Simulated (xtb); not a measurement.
## Geometry relaxation of C₃H₈SSi (part 1 of 4)

The run: geometry relaxation of C₃H₈SSi. Method and program: GFN2-xTB (xtb 6.7.1).

The geometry comes from this level: GFN2-xTB.

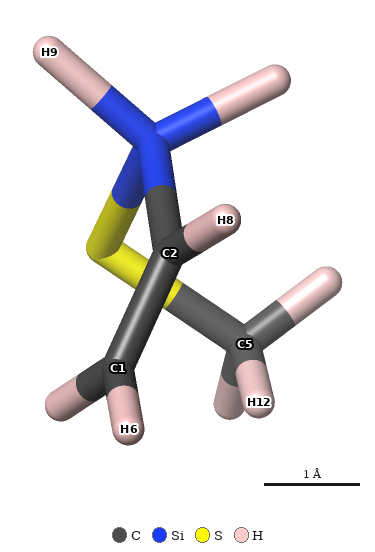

The starting structure (stick view, seen at an oblique angle; atoms are numbered from 1 in the order of the input). Bond lengths as drawn: C–C 1.33 Å, C–H 1.08 to 1.09 Å, C–S 1.82 Å, C–Si 1.88 Å, H–Si 1.45 to 1.46 Å and S–Si 2.15 Å.

Input (start.xyz)
```
13

C     -1.80111000     0.66181000     0.56474000
C     -0.79468000     0.31786000     1.35544000
Si     1.02552000     0.53274000     0.91929000
S      1.25054000     0.68463000    -1.21400000
C      0.68780000    -0.97533000    -1.70846000
H     -2.83527000     0.53296000     0.84678000
H     -1.63021000     1.09562000    -0.40868000
H     -1.02011000    -0.10798000     2.32696000
H      1.59330000     1.77743000     1.41303000
H      1.77478000    -0.64794000     1.35140000
H      1.34201000    -1.72552000    -1.27449000
H     -0.33594000    -1.12879000    -1.38097000
H      0.74337000    -1.01750000    -2.79104000
```

File .CHRG
```
0
```

File .UHF
```
0
```

Machine: 1 thread of AMD EPYC (Zen 5), 16 GiB of memory available, shared host.

Command:
```bash
xtb start.xyz --gfn 2 --ohess vtight --parallel 1 > start.out
```

Log
```
* xtb version 6.7.1
   ID    Z sym.   atoms
    1    6 C      1, 2, 5
    2   14 Si     3
    3   16 S      4
    4    1 H      6-13

           -------------------------------------------------
          |                Calculation Setup                |
           -------------------------------------------------

          program call               : xtb start.xyz --gfn 2 --ohess vtight --parallel 1
          coordinate file            : start.xyz
          omp threads                :                     1

           -------------------------------------------------
          |                 G F N 2 - x T B                 |
           -------------------------------------------------

      * Hamiltonian:
        H0-scaling (s, p, d)           1.850000    2.230000    2.230000
        zeta-weighting                 0.500000
      * Dispersion:
        s8                             2.700000
        a1                             0.520000
        a2                             5.000000
        s9                             5.000000
      * Repulsion:
        kExp                           1.500000    1.000000
        rExp                           1.000000
      * Coulomb:
        alpha                          2.000000
        third order                    shell-resolved
        anisotropic                    true
        a3                             3.000000
        a5                             4.000000
        cn-shift                       1.200000
        cn-exp                         4.000000
        max-rad                        5.000000

          ...................................................
          :                      SETUP                      :
          :.................................................:
          :  # basis functions                  40          :
          :  # atomic orbitals                  38          :
          :  # shells                           20          :
          :  # electrons                        30          :
          :  max. iterations                   250          :
          :  Hamiltonian                  GFN2-xTB          :
          :  restarted?                      false          :
          :  GBSA solvation                  false          :
          :  PC potential                    false          :
          :  electronic temp.          300.0000000     K    :
          :  accuracy                    1.0000000          :
          :  -> integral cutoff          0.2500000E+02      :
          :  -> integral neglect         0.1000000E-07      :
          :  -> SCF convergence          0.1000000E-05 Eh   :
          :  -> wf. convergence          0.1000000E-03 e    :
          :  Broyden damping             0.4000000          :
          :  net charge                          0          :
          :  unpaired electrons                  0          :
          ...................................................

 iter      E             dE          RMSdq      gap      omega  full diag
   1    -15.5496036 -0.155496E+02  0.764E+00    4.54       0.0  T
   2    -15.6462613 -0.966577E-01  0.311E+00    3.22       1.0  T
   3    -15.6478087 -0.154742E-02  0.246E+00    3.15       1.0  T
   4    -15.6546835 -0.687480E-02  0.875E-01    3.08       1.0  T
   5    -15.6541722  0.511298E-03  0.677E-01    3.13       1.0  T
   6    -15.6546761 -0.503948E-03  0.334E-01    3.12       1.0  T
   7    -15.6549844 -0.308278E-03  0.127E-01    3.10       1.0  T
   8    -15.6550403 -0.559497E-04  0.539E-02    3.10       1.0  T
   9    -15.6550418 -0.140421E-05  0.171E-02    3.10       1.6  T
  10    -15.6550418 -0.304824E-07  0.738E-03    3.10       3.8  T
  11    -15.6550419 -0.146384E-06  0.293E-03    3.10       9.5  T
  12    -15.6550419 -0.437367E-08  0.761E-04    3.10      36.5  T
  13    -15.6550419 -0.340222E-09  0.330E-04    3.10      84.2  T

   *** convergence criteria satisfied after 13 iterations ***

         #    Occupation            Energy/Eh            Energy/eV
      -------------------------------------------------------------
         1        2.0000           -0.7468969             -20.3241
       ...           ...                  ...                  ...
         9        2.0000           -0.4703469             -12.7988
        10        2.0000           -0.4636598             -12.6168
        11        2.0000           -0.4460502             -12.1376
        12        2.0000           -0.4231006             -11.5132
        13        2.0000           -0.4160803             -11.3221
        14        2.0000           -0.3991520             -10.8615
        15        2.0000           -0.3603673              -9.8061 (HOMO)
        16                         -0.2464577              -6.7065 (LUMO)
        17                         -0.1954815              -5.3193
        18                         -0.1882985              -5.1239
        19                         -0.1780102              -4.8439
        20                         -0.1309032              -3.5621
       ...                                ...                  ...
        38                          0.7065897              19.2273
      -------------------------------------------------------------
                  HL-Gap            0.1139096 Eh            3.0996 eV
             Fermi-level           -0.3034125 Eh           -8.2563 eV

 SCC (total)                   0 d,  0 h,  0 min,  0.005 sec
 SCC setup                      ...        0 min,  0.000 sec (  1.132%)
 Dispersion                     ...        0 min,  0.000 sec (  0.818%)
 classical contributions        ...        0 min,  0.000 sec (  0.277%)
 integral evaluation            ...        0 min,  0.001 sec ( 13.250%)
 iterations                     ...        0 min,  0.003 sec ( 56.924%)
 molecular gradient             ...        0 min,  0.001 sec ( 26.596%)
 printout                       ...        0 min,  0.000 sec (  0.843%)

         :::::::::::::::::::::::::::::::::::::::::::::::::::::
         ::                     SUMMARY                     ::
         :::::::::::::::::::::::::::::::::::::::::::::::::::::
         :: total energy             -15.450288166184 Eh    ::
         :: gradient norm              0.000838455344 Eh/a0 ::
         :: HOMO-LUMO gap              3.099638672661 eV    ::
         ::.................................................::
         :: SCC energy               -15.655018409432 Eh    ::
         :: -> isotropic ES            0.021011528387 Eh    ::
         :: -> anisotropic ES          0.001848465958 Eh    ::
         :: -> anisotropic XC          0.011103879577 Eh    ::
         :: -> dispersion             -0.009235080640 Eh    ::
         :: repulsion energy           0.204730243249 Eh    ::
         :: add. restraining           0.000000000000 Eh    ::
         :: total charge               0.000000000000 e     ::
         :::::::::::::::::::::::::::::::::::::::::::::::::::::

      -----------------------------------------------------------
     |                   =====================                   |
     |                        A N C O P T                        |
     |                   =====================                   |
     |               Approximate Normal Coordinate               |
     |                Rational Function Optimizer                |
      -----------------------------------------------------------
      -----------------------------------------------------------
     |                   =====================                   |
     |                        A N C O P T                        |
     |                   =====================                   |
     |               Approximate Normal Coordinate               |
     |                Rational Function Optimizer                |
      -----------------------------------------------------------

          ...................................................
          :                      SETUP                      :
          :.................................................:
          :   optimization level         verytight          :
          :   max. optcycles                   260          :
          :   ANC micro-cycles                  20          :
          :   degrees of freedom                33          :
          :.................................................:
          :   RF solver                   davidson          :
          :   write xtbopt.log                true          :
          :   linear?                        false          :
          :   energy convergence         0.1000000E-06 Eh   :
          :   grad. convergence          0.2000000E-03 Eh/α :
          :   maxmium RF displ.          1.0000000          :
          :   Hlow (freq-cutoff)         0.1000000E-01      :
          :   Hmax (freq-cutoff)         5.0000000          :
          :   S6 in model hess.         20.0000000          :
          ...................................................

generating ANC from exact Hessian ...
Using Lindh-Hessian (1995)
 Shifting diagonal of input Hessian by    9.0911881838466498E-003
 Lowest  eigenvalues of input Hessian
    0.000000    0.000000    0.000000    0.000000    0.000000    0.000000
    0.010000    0.010338    0.010997    0.011371    0.013331    0.015722
    0.016144    0.021198    0.026445    0.028620    0.039163    0.043100
 Highest eigenvalues
    1.014359    1.018913    1.115783    1.118709    1.387571    1.852775

........................................................................
.............................. CYCLE    1 ..............................
........................................................................

 iter      E             dE          RMSdq      gap      omega  full diag
   1    -15.6550419 -0.156550E+02  0.163E-04    3.10       0.0  T
   2    -15.6550419 -0.783391E-10  0.104E-04    3.10     267.1  T
   3    -15.6550419 -0.356177E-10  0.602E-05    3.10     460.5  T
     SCC iter.                  ...        0 min,  0.001 sec
     gradient                   ...        0 min,  0.001 sec
 * total energy  :   -15.4502882 Eh     change       -0.3424550E-09 Eh
   gradient norm :     0.0008383 Eh/α   predicted     0.0000000E+00 (-100.00%)
   displ. norm   :     0.0166434 α      lambda       -0.3052848E-05
   maximum displ.:     0.0084917 α      in ANC's #3, #2, #12, ...

........................................................................
.............................. CYCLE    2 ..............................
........................................................................

 iter      E             dE          RMSdq      gap      omega  full diag
   1    -15.6551366 -0.156551E+02  0.246E-02    3.10       0.0  T
   2    -15.6551366 -0.289327E-07  0.148E-02    3.10       1.9  T
   3    -15.6551366  0.463391E-07  0.337E-03    3.10       8.2  T
   4    -15.6551366 -0.528288E-07  0.170E-03    3.10      16.3  T
   5    -15.6551366 -0.526208E-08  0.811E-04    3.10      34.2  T
   6    -15.6551366 -0.147242E-08  0.431E-04    3.10      64.3  T
     SCC iter.                  ...        0 min,  0.001 sec
     gradient                   ...        0 min,  0.001 sec
 * total energy  :   -15.4502890 Eh     change       -0.8612150E-06 Eh
   gradient norm :     0.0004803 Eh/α   predicted    -0.1528692E-05 (  77.50%)
   displ. norm   :     0.0134477 α      lambda       -0.2289732E-05
   maximum displ.:     0.0067357 α      in ANC's #2, #3, #7, ...

........................................................................
.............................. CYCLE    3 ..............................
........................................................................

 iter      E             dE          RMSdq      gap      omega  full diag
   1    -15.6551978 -0.156552E+02  0.172E-02    3.10       0.0  T
   2    -15.6551978 -0.135307E-07  0.105E-02    3.10       2.6  T
   3    -15.6551978 -0.247359E-09  0.202E-03    3.10      13.7  T
   4    -15.6551978  0.859438E-08  0.157E-03    3.10      17.7  T
   5    -15.6551978 -0.143130E-07  0.506E-04    3.10      54.8  T
   6    -15.6551978 -0.726281E-10  0.247E-04    3.10     112.4  T
     SCC iter.                  ...        0 min,  0.001 sec
     gradient                   ...        0 min,  0.001 sec
 * total energy  :   -15.4502903 Eh     change       -0.1254758E-05 Eh
   gradient norm :     0.0005003 Eh/α   predicted    -0.1143750E-05 (  -8.85%)
   displ. norm   :     0.0113139 α      lambda       -0.1240266E-05
   maximum displ.:     0.0060904 α      in ANC's #3, #6, #2, ...

........................................................................
.............................. CYCLE    4 ..............................
........................................................................

 iter      E             dE          RMSdq      gap      omega  full diag
   1    -15.6551737 -0.156552E+02  0.176E-02    3.10       0.0  T
   2    -15.6551737 -0.185773E-07  0.106E-02    3.10       2.6  T
   3    -15.6551737  0.195070E-07  0.298E-03    3.10       9.3  T
   4    -15.6551737 -0.217811E-07  0.165E-03    3.10      16.8  T
   5    -15.6551738 -0.395217E-08  0.828E-04    3.10      33.5  T
   6    -15.6551738 -0.142859E-08  0.488E-04    3.10      56.8  T
     SCC iter.                  ...        0 min,  0.001 sec
     gradient                   ...        0 min,  0.001 sec
 * total energy  :   -15.4502911 Eh     change       -0.8568467E-06 Eh
   gradient norm :     0.0002050 Eh/α   predicted    -0.6192734E-06 ( -27.73%)
   displ. norm   :     0.0107273 α      lambda       -0.5548792E-06
   maximum displ.:     0.0081528 α      in ANC's #3, #2, #1, ...

........................................................................
.............................. CYCLE    5 ..............................
........................................................................

 iter      E             dE          RMSdq      gap      omega  full diag
   1    -15.6551354 -0.156551E+02  0.109E-02    3.10       0.0  T
   2    -15.6551354 -0.518412E-08  0.635E-03    3.10       4.4  T
   3    -15.6551354 -0.522249E-12  0.946E-04    3.10      29.3  T
   4    -15.6551354  0.708459E-09  0.600E-04    3.10      46.2  T
     SCC iter.                  ...        0 min,  0.001 sec
     gradient                   ...        0 min,  0.001 sec
 * total energy  :   -15.4502918 Eh     change       -0.6172920E-06 Eh
   gradient norm :     0.0001205 Eh/α   predicted    -0.2757099E-06 ( -55.34%)
   displ. norm   :     0.0146454 α      lambda       -0.4694505E-06
   maximum displ.:     0.0107987 α      in ANC's #3, #2, #1, ...

........................................................................
.............................. CYCLE    6 ..............................
........................................................................

 iter      E             dE          RMSdq      gap      omega  full diag
   1    -15.6551246 -0.156551E+02  0.150E-02    3.10       0.0  T
   2    -15.6551246 -0.798302E-08  0.890E-03    3.10       3.1  T
   3    -15.6551246 -0.823611E-09  0.142E-03    3.10      19.6  T
   4    -15.6551246  0.210774E-08  0.866E-04    3.10      32.0  T
   5    -15.6551246 -0.321366E-08  0.464E-04    3.10      59.8  T
     SCC iter.                  ...        0 min,  0.001 sec
     gradient                   ...        0 min,  0.001 sec
 * total energy  :   -15.4502923 Eh     change       -0.5421102E-06 Eh
   gradient norm :     0.0001243 Eh/α   predicted    -0.2350037E-06 ( -56.65%)
   displ. norm   :     0.0168466 α      lambda       -0.3903966E-06
   maximum displ.:     0.0119398 α      in ANC's #3, #2, #1, ...
```

Cost: the xtb run behind this (13 atoms in its input) needed 0.33 s of wall time on one thread of AMD EPYC 9R45 (Zen 5). The machine was shared with other jobs, which can slow a run.
